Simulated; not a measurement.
**AlFH₂O₂···NH₃: density, localisation and related maps**

The calculation's input:

```
crystal:
  periodic: [false, false, false]
  atoms:
    - { symbol: Al, position_ang: [0.0, 0.0, 0.0] }
    - { symbol: "N", position_ang: [0.0, 0.0, 2.27] }
    - { symbol: H, position_ang: [-0.877, -0.2713, 2.8] }
    - { symbol: H, position_ang: [0.877, 0.2713, 2.8] }
    - { symbol: O, position_ang: [1.5415, 0.0, -0.89] }
    - { symbol: H, position_ang: [1.8414, -0.9519, -1.0449] }
    - { symbol: O, position_ang: [-1.5415, 0.0, -0.89] }
    - { symbol: H, position_ang: [-2.0512, -0.8467, -0.6815] }
    - { symbol: F, position_ang: [-0.2489, 1.872, 0.6275] }
    - { symbol: H, position_ang: [-0.1681, 1.2645, 1.7547] }
basis:
  gaussian: { orbitals: "6-31G*" }
hamiltonian:
  xc: hf
relax:
  f_tol: 0.15
  max_steps: 25
  restrain:
    - { distance: [0, 8], at: 1.69, k: 30.0 }
    - { distance: [9, 1], at: 1.06, k: 30.0 }
    - { distance: [0, 1], at: 3.12, k: 30.0 }
    - { distance: [9, 8], at: 2.12, k: 30.0 }
output:
  orbitals: {}
```

Launched as:

```sh
dft run input.yaml --threads 1 --pin off --max-ram 2048MiB --backend cpu --events-out ev --progress --plain --runs-dir out
```

The fields are those of the run's last geometry, not of the input's.

Not at a stationary point (largest force 1.4 eV/Å).

Method: RHF/6-31G*.

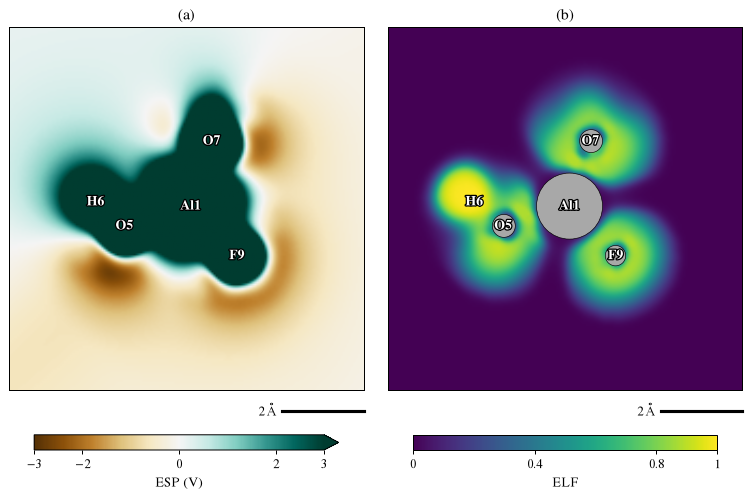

Figure 1. (a) molecular electrostatic potential; (b) ELF on the plane of atoms Al1, O5 and H6. Grey discs cover the atomic cores in the ELF map.

Question: Describe what can be read from this map.

Answer: The section cuts through Al, O, H and F sites.
Al–F (1.67 Å): the ELF peaks at about 0.85 in the valence shell of F, 0.6 Å from its nucleus, and is about 0.25 at the midpoint.
Al–O (1.68 Å): the ELF peaks at about 0.85 in the valence shell of O, 0.5 Å from its nucleus, and is about 0.45 at the midpoint.
O–H (0.94 Å): the ELF climbs to about 1 towards the hydrogen, as it does in any bond to H: an ordinary covalent bond to hydrogen.
The ELF also peaks beside F9 and O5, away from the bonds: lone-pair regions.
Outside the dense part of the complex the potential is most negative (−2.7 V) near O5.

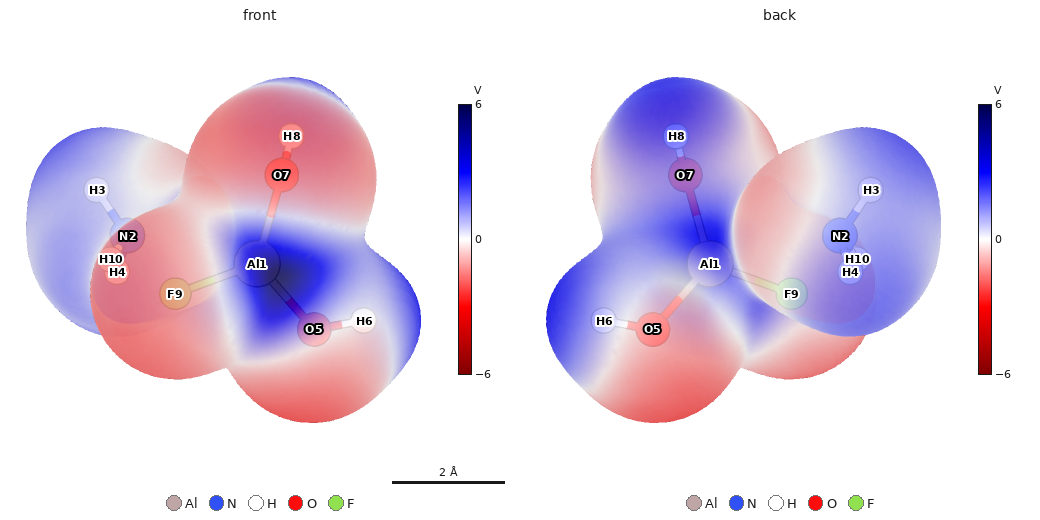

Figure 2. The electrostatic potential painted on the density surface at 0.002 e/bohr³, seen from the front and from behind; red is negative and blue positive.

Question: Where is the surface potential most negative and most positive?

Answer: The most negative region (about −1.9 V) lies over O5, the most positive (about +4.9 V) over Al1. O5 is a likely acceptor of a hydrogen bond.

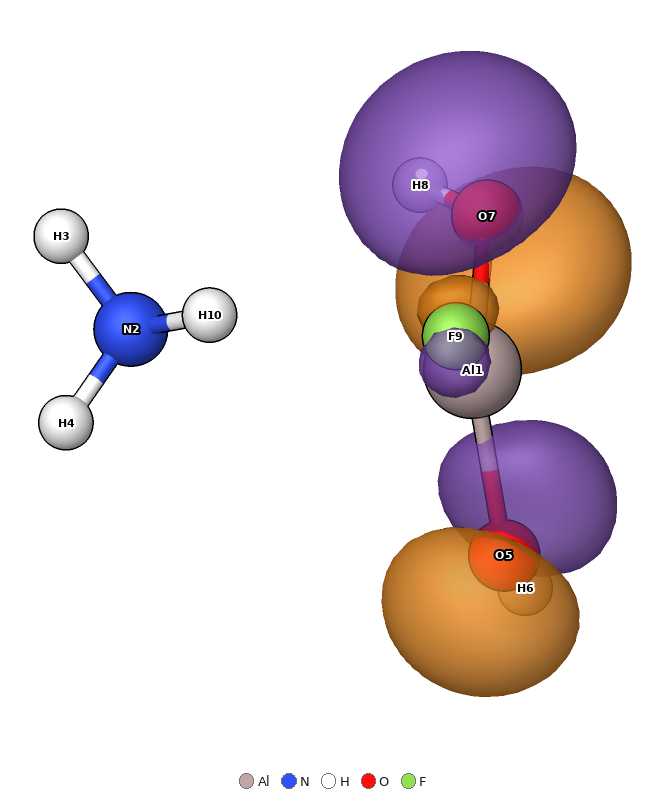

Figure 3. The HOMO−1 at ±0.1 Å⁻³ᐟ² (orange and purple are the two phases), seen at a tilt.

Question: Describe this orbital and give its energy.

Answer: Its weight (Hirshfeld) is mainly on O7 (about 65 %) and O5 (about 20 %). Its energy is −13.15 eV.

A run of the calculation behind this (10 atoms in its input) took 20 s on one thread of Arm Neoverse V2, with a peak memory of 0.16 GiB. The host was shared, and the program was a development build.
